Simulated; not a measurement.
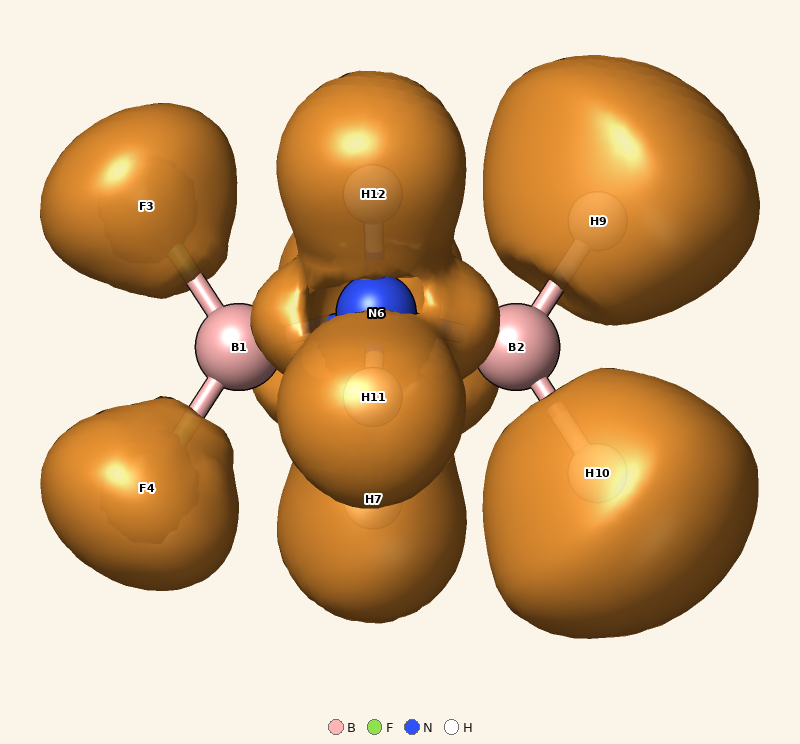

Figure. B$_{2}$F$_{2}$H$_{6}$N$_{2}$. Isosurface of the ELF at 0.75 (orange), seen from one side. Only the valence region is drawn (cores and ρ < 0.01 e/Å³ removed).

Geometry: PBE0-D4/def2-SVP.

The calculation used isolated molecule in a Gaussian basis; Kohn-Sham density functional theory, functional PBE0.

The calculation's input:

```
crystal:
  periodic: [false, false, false]
  atoms:
    - {symbol: B, position_ang: [0.011058, 1.021125, -0.941624]}
    - {symbol: B, position_ang: [-0.329575, -0.671998, 0.429262]}
    - {symbol: F, position_ang: [-1.003815, 1.613315, -1.638311]}
    - {symbol: F, position_ang: [1.253323, 1.549068, -1.151593]}
    - {symbol: "N", position_ang: [-0.325483, 0.921389, 0.608048]}
    - {symbol: "N", position_ang: [0.007987, -0.556110, -1.133901]}
    - {symbol: H, position_ang: [0.402382, 1.298410, 1.210430]}
    - {symbol: H, position_ang: [-1.216566, 1.341475, 0.861606]}
    - {symbol: H, position_ang: [-1.434959, -1.141505, 0.615828]}
    - {symbol: H, position_ang: [0.577950, -1.194467, 1.046121]}
    - {symbol: H, position_ang: [0.906499, -0.935342, -1.423114]}
    - {symbol: H, position_ang: [-0.712947, -0.889885, -1.769229]}
basis:
  gaussian: {orbitals: def2-SVPD}
hamiltonian: {xc: {name: PBE0}}
output: {forces: true, orbitals: {seedname: orbitals}}
```

Command:

```sh
dft run input.yaml --threads 2 --pin off --max-ram 5220MiB --events-out events.jsonl --progress --plain --runs-dir runs
```

Where are the electrons localised?

Answer. At this value the surface marks out two regions around hydrogen nuclei, two regions on F in which the atom's valence shell and bonds are merged and two joined regions spread over several atoms (H, N), in which their bonds and any lone pairs are merged.

Values along some short contacts:
B–F (1.37 Å): the ELF peaks at about 0.85 between the atoms: a polar covalent bond. B–N (1.59 Å): the ELF peaks at about 0.95 between the atoms: a shared but strongly polarised pair.

Cost: the run behind this (12 atoms in its input) took 9.6 s (wall time) on 2 threads of Arm Neoverse N1. The host was shared, and the program was a development build.
